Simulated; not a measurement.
# Geometry relaxation of ZnCl$_{3}$

- system: ZnCl$_{3}$, multiplicity 2
- method: UKS PBE0-D4/def2-SVP

The input holds or restrains some coordinates. It belongs to a series of runs on one base structure; here: pulled along the bonds that form and break, towards end A. Figures and captions count atoms from 1; the log counts them from 0 in places.

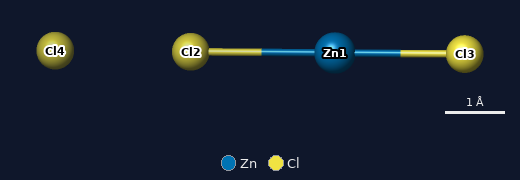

Figure 1. The input geometry (ball-and-stick view, seen on its broad side; atoms are numbered from 1 in the order of the input). Sticks mark near contacts. Bond lengths as drawn: Cl–Zn 2.24 to 2.49 Å.

### Input
```yaml
crystal:
  periodic: [false, false, false]
  atoms:
    - { symbol: Zn, position_ang: [0.0, 0.0, 0.0] }
    - { symbol: Cl, position_ang: [0.0, 0.0, 2.49] }
    - { symbol: Cl, position_ang: [0.0, 0.0, -2.24] }
    - { symbol: Cl, position_ang: [0.0, 0.0, 4.83] }
magnetization:
  spin_polarized: true
  initial_magnetization: 1
basis:
  gaussian: { orbitals: def2-SVP }
hamiltonian:
  xc: pbe0
  dispersion: d4
relax:
  f_tol: 0.15
  max_steps: 25
  restrain:
    - { distance: [1, 3], at: 3.24, k: 30.0 }
    - { distance: [0, 1], at: 2.24, k: 30.0 }
output:
  orbitals: {}
```

Launched with:
```bash
dft run input.yaml --threads 2 --pin off --max-ram 3072MiB --backend cpu --events-out ev --progress --plain --runs-dir out
```

### Log
```
The last accepted step is kept in [file] (removed where the run ends without a failure and the disk answers)
Engine: dft, aarch64-unknown-linux-gnu
Functional definition: PBE0
  parameter a = 0.25
  parameter kappa = 0.804
  parameter beta = 0.06672455060314922
  exchange = (1 - a)*pbe_x(kappa = kappa, mu = beta*pi^2/3) + a*exact_x
  correlation = pbe_c(beta = beta)
818 factors; integrals over basis functions are off by at most 6.5e-4 eV
mean field evaluation 1: about -85947.5690 eV, gradient 2.2e1 eV
mean field evaluation 2: about -85944.2522 eV, gradient 3.5e1 eV
mean field evaluation 4: about -85950.1205 eV, gradient 1.2e0 eV
mean field evaluation 8: about -85950.1963 eV, gradient 7.4e-2 eV
mean field evaluation 16: about -85950.1963 eV, gradient 1.2e-4 eV
mean field -85950.19632408 eV, -3158.6114557746 hartree, gradient 1.5e-5 eV, S^2 0.760535; 1 other end points of the search recorded, 0 dependent functions left out
the calculation of the forces begins
reference -85950.19635531 eV, -3158.6114569221 hartree; 41, 40 occupied and 44, 45 virtual orbitals, 818 factors
relax step   1: F+E_penalty+E_count = -85950.27772648 eV  Δ(F+E_penalty+E_count) = +0.000e0 eV  max|allowed force component| = 2.925e0 eV/Å  E_restraint = 13.08750000 eV  max|allowed force component, restraints' pulls added| = 3.743e1 eV/Å  Δτ_max = 0.0000 Å  (42 SCF iters, accepted)
  distance Cl 1 - Cl 3 = 2.3400 Å
  distance Zn 0 - Cl 1 = 2.4900 Å
these checks for a lower state are left out or cut short: starts, cluster_reference, orbital_swaps, neighbouring_geometries, increment
818 factors; integrals over basis functions are off by at most 3.5e-4 eV
mean field evaluation 32: about -85950.8207 eV, gradient 2.1e-5 eV
mean field -85950.82073748 eV, -3158.6344025435 hartree, gradient 1.4e-5 eV, S^2 0.753007; 0 other end points of the search recorded, 0 dependent functions left out
the calculation of the forces begins
reference -85950.82076842 eV, -3158.6344036808 hartree; 41, 40 occupied and 44, 45 virtual orbitals, 818 factors
relax step   2: F+E_penalty+E_count = -85950.90174355 eV  Δ(F+E_penalty+E_count) = -6.240e-1 eV  max|allowed force component| = 1.994e0 eV/Å  E_restraint = 4.36713207 eV  max|allowed force component, restraints' pulls added| = 1.952e1 eV/Å  Δτ_max = 0.1950 Å  (42 SCF iters, accepted)
  distance Cl 1 - Cl 3 = 2.7024 Å
  distance Zn 0 - Cl 1 = 2.2866 Å
these checks for a lower state are left out or cut short: starts, cluster_reference, orbital_swaps, neighbouring_geometries, increment
818 factors; integrals over basis functions are off by at most 4.2e-4 eV
mean field -85951.10546145 eV, -3158.6448659565 hartree, gradient 6.5e-6 eV, S^2 0.752219; 0 other end points of the search recorded, 0 dependent functions left out
the calculation of the forces begins
reference -85951.10549578 eV, -3158.6448672182 hartree; 41, 40 occupied and 44, 45 virtual orbitals, 818 factors
relax step   3: F+E_penalty+E_count = -85951.18523960 eV  Δ(F+E_penalty+E_count) = -2.835e-1 eV  max|allowed force component| = 7.825e-1 eV/Å  E_restraint = 0.48190132 eV  max|allowed force component, restraints' pulls added| = 4.785e0 eV/Å  Δτ_max = 0.1986 Å  (58 SCF iters, accepted)
  distance Cl 1 - Cl 3 = 3.0781 Å
  distance Zn 0 - Cl 1 = 2.1630 Å
these checks for a lower state are left out or cut short: starts, cluster_reference, orbital_swaps, neighbouring_geometries, increment
818 factors; integrals over basis functions are off by at most 4.8e-4 eV
mean field -85951.05747255 eV, -3158.6431023971 hartree, gradient 8.4e-6 eV, S^2 0.752205; 0 other end points of the search recorded, 0 dependent functions left out
the calculation of the forces begins
reference -85951.05750750 eV, -3158.6431036814 hartree; 41, 40 occupied and 44, 45 virtual orbitals, 818 factors
relax step   4: F+E_penalty+E_count = -85951.13560493 eV  Δ(F+E_penalty+E_count) = +4.963e-2 eV  max|allowed force component| = 1.825e0 eV/Å  E_restraint = 0.01670413 eV  max|allowed force component, restraints' pulls added| = 8.389e-1 eV/Å  Δτ_max = 0.1200 Å  (56 SCF iters, accepted)
  distance Cl 1 - Cl 3 = 3.2342 Å
  distance Zn 0 - Cl 1 = 2.2071 Å
these checks for a lower state are left out or cut short: starts, cluster_reference, orbital_swaps, neighbouring_geometries, increment
818 factors; integrals over basis functions are off by at most 4.6e-4 eV
mean field evaluation 64: about -85951.0752 eV, gradient 2.0e-5 eV
mean field -85951.07518085 eV, -3158.6437531649 hartree, gradient 5.2e-6 eV, S^2 0.752205; 0 other end points of the search recorded, 0 dependent functions left out
the calculation of the forces begins
reference -85951.07521550 eV, -3158.6437544384 hartree; 41, 40 occupied and 44, 45 virtual orbitals, 818 factors
relax step   5: F+E_penalty+E_count = -85951.15306861 eV  Δ(F+E_penalty+E_count) = -1.746e-2 eV  max|allowed force component| = 1.205e0 eV/Å  E_restraint = 0.02635484 eV  max|allowed force component, restraints' pulls added| = 6.693e-2 eV/Å  Δτ_max = 0.0194 Å  (58 SCF iters, accepted)
  distance Cl 1 - Cl 3 = 3.2370 Å
  distance Zn 0 - Cl 1 = 2.1982 Å
818 factors; integrals over basis functions are off by at most 4.6e-4 eV
mean field evaluation 96: about -85951.0752 eV, gradient 5.2e-6 eV
```

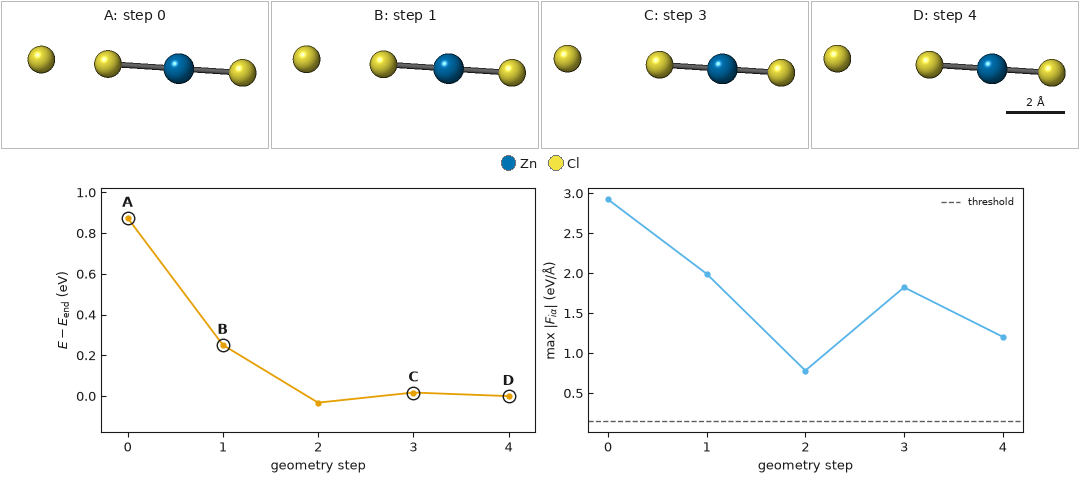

Figure 2. Frames of the restrained relaxation (ball-and-stick view, seen at a tilt) above the curves, on which the letters mark them (the first geometry is step 0 here and step 1 in the log).

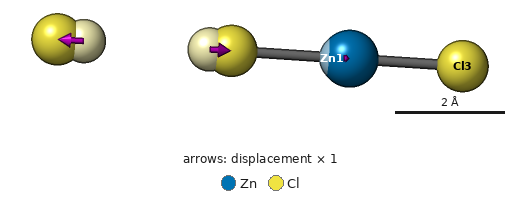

Figure 3. Start (faint) and end (solid) with the displacements as pink arrows, at true length (ball-and-stick view, seen at a tilt). The two geometries are laid on each other by the best rigid fit. After 4 geometry steps the energy has fallen by 0.875 eV. The largest force component goes from 2.9 to 1.2 eV/Å. The largest move after the best rigid fit is that of Cl4, 0.49 Å. By element the largest moves are Cl 0.49 Å, Zn 0.11 Å. Among the contacts that change: Zn1–Cl2 2.490 → 2.198 Å, Zn1–Cl3 2.240 → 2.098 Å. (Atoms are counted from 1 in the order of the input.)

```
mean field -85951.07518085 eV, -3158.6437531649 hartree, gradient 5.2e-6 eV, S^2 0.752205; 2 other end points of the search recorded, 0 dependent functions left out
the calculation of the forces begins
reference -85951.07521550 eV, -3158.6437544384 hartree; 41, 40 occupied and 44, 45 virtual orbitals, 818 factors
Total energy: -85951.15310326 eV, -3158.6466167607 hartree
Atom 0 at     0.000000     0.000000    -0.113800 Å, force     0.000000     0.000000     1.205462 eV/Å
Atom 1 at    -0.000000    -0.000000     2.084389 Å, force    -0.000000    -0.000000    -1.179456 eV/Å
Atom 2 at    -0.000000    -0.000000    -2.211998 Å, force    -0.000000    -0.000000     0.066934 eV/Å
Atom 3 at     0.000000     0.000000     5.321409 Å, force     0.000000    -0.000000    -0.092939 eV/Å
Dipole moment:    -0.000000    -0.000000    -0.204664 e Å
```

### Trajectory as extended XYZ (Å, eV, eV/Å), 5 frames, from step=1 to step=5
```
4
Properties=species:S:1:pos:R:3:forces:R:3 step=1 energy=-85950.27773
Zn    0.0000    0.0000    0.0000    0.0000   0.0000   0.3376
Cl    0.0000    0.0000    2.4900    0.0000   0.0000  -2.9251
Cl    0.0000    0.0000   -2.2400    0.0000   0.0000   1.6443
Cl    0.0000    0.0000    4.8300    0.0000   0.0000   0.9432
4
Properties=species:S:1:pos:R:3:forces:R:3 step=2 energy=-85950.90174
Zn    0.0000    0.0000    0.0084    0.0000   0.0000   0.1486
Cl    0.0000    0.0000    2.2950    0.0000   0.0000  -1.9938
Cl    0.0000    0.0000   -2.2209    0.0000   0.0000   1.6828
Cl    0.0000    0.0000    4.9974    0.0000   0.0000   0.1624
4
Properties=species:S:1:pos:R:3:forces:R:3 step=3 energy=-85951.18524
Zn    0.0000    0.0000   -0.0451    0.0000   0.0000   0.1148
Cl    0.0000    0.0000    2.1179    0.0000   0.0000  -0.7825
Cl    0.0000    0.0000   -2.1889    0.0000   0.0000   0.7386
Cl    0.0000    0.0000    5.1961    0.0000   0.0000  -0.0710
4
Properties=species:S:1:pos:R:3:forces:R:3 step=4 energy=-85951.13561
Zn    0.0000    0.0000   -0.1253    0.0000   0.0000   1.8248
Cl    0.0000    0.0000    2.0819    0.0000   0.0000  -1.2649
Cl    0.0000    0.0000   -2.1926    0.0000   0.0000  -0.4646
Cl    0.0000    0.0000    5.3161    0.0000   0.0000  -0.0953
4
Properties=species:S:1:pos:R:3:forces:R:3 step=5 energy=-85951.15307
Zn    0.0000    0.0000   -0.1138    0.0000   0.0000   1.2055
Cl    0.0000    0.0000    2.0844    0.0000   0.0000  -1.1795
Cl    0.0000    0.0000   -2.2120    0.0000   0.0000   0.0669
Cl    0.0000    0.0000    5.3214    0.0000   0.0000  -0.0929
```

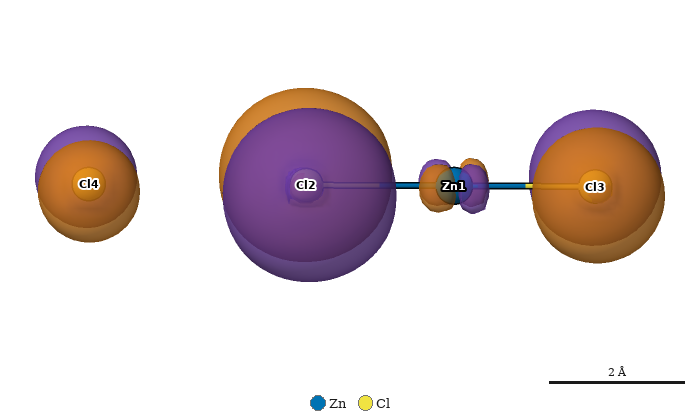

Figure 4. The HOMO (α) at ±0.08 Å⁻³ᐟ² (orange and purple are the two phases), seen from the side. Its energy is −8.82 eV.

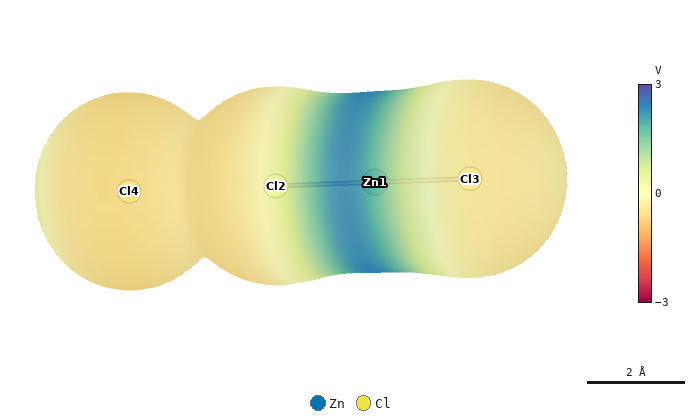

Figure 5. The electrostatic potential painted on the density surface at 0.001 e/bohr³, seen at a tilt; the colour scale runs from red (negative) to blue (positive).

### Summary

| quantity | value |
| --- | --- |
| outcome | converged under the restraints of the input |
| total energy | −85951.1531 eV |
| mean-field energy | −85951.0752 eV |
| ⟨S²⟩ | 0.752 |
| largest force (length of the vector) at the end, held atoms and coordinates included | 1.205 eV/Å |
| hardware | 2 threads of Arm Neoverse V1, 24 GiB of memory available, shared host |
| wall time | 29 s (CPU time 57 s) |
| peak memory | 0.34 GiB |
